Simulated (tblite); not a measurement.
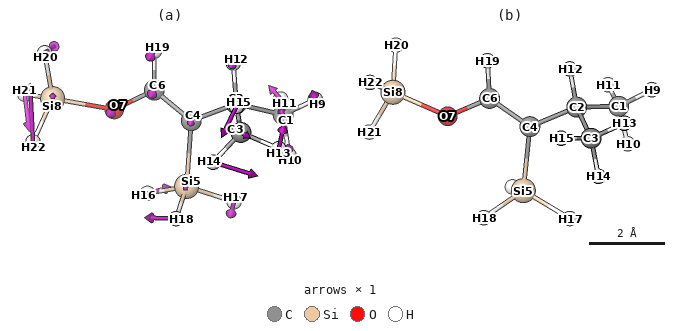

The structure of C$_{5}$H$_{14}$OSi$_{2}$ before (left) and after (right) a relaxation, at one scale. The purple arrows give the displacements, at their true length.

Style: ball-and-stick. Shown at a tilt.

Method: GFN2-xTB geometry optimisation, gas phase (tblite). 

### Summarise the run.

H22 moves most after the best rigid fit: 1.68 Å. By element the largest moves are H 1.68 Å, O 0.55 Å, C 0.48 Å, Si 0.20 Å. Near-neighbour distances that change, for instance: O7–Si8 1.732 → 1.624 Å, C3–H15 1.135 → 1.088 Å, C4–Si5 1.850 → 1.886 Å, C1–H9 1.115 → 1.088 Å. Among the angles between lasting bonds that change: O7–Si8–H21 108.2° → 99.3°, H20–Si8–H21 107.0° → 113.9°, C6–O7–Si8 125.6° → 131.7°. Among other motions, groups turn about C2–C3 by about 55°, C4–Si5 by about 45°, C6–O7 by about 45°. The energy falls by 16.8 kcal/mol in 234 geometry steps.

The GFN2-xTB geometry optimisation behind this (22 atoms in its input) took 3.4 s of wall time on one thread of Intel Xeon at 2.7 GHz, with a peak memory of 0.18 GiB. The host was shared with other jobs.
